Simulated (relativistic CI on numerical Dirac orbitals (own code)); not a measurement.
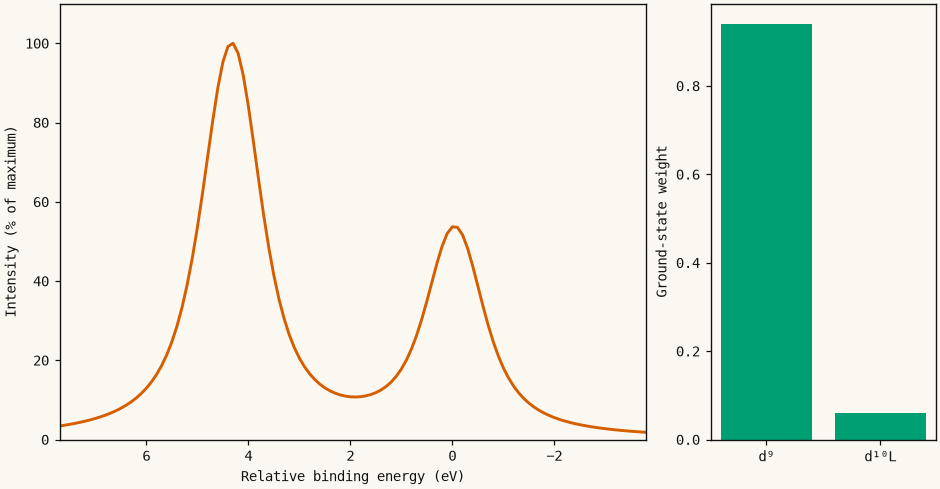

1s photoemission of nominal Cu²⁺ (d⁹) with Δ = 5.7, U_dd = 7.9, U_pd = 8.7, 10Dq = 0.7 (ligand 1.1), V(eg) = 1.5, V(t2g) = −0.7 eV, final-state hopping scaled by 1. Charge-transfer multiplet model of a cubic metal–ligand cluster, up to 1 ligand hole (L), atomic integrals computed for Dirac–Coulomb–Breit ions and scaled by 0.8, 300 K, Voigt broadening (Lorentzian 1.1 eV, Gaussian 0.6 eV). Energies are counted from the highest peak in the lower part of the range.

**Describe the spectrum and the ground state.**

The main maxima lie at 0.0 eV (54) and 4.3 eV (100), heights in % of the largest. The ground state is 94 % d⁹ and 6 % d¹⁰L, with 9.06 d electrons and S = 0.50.
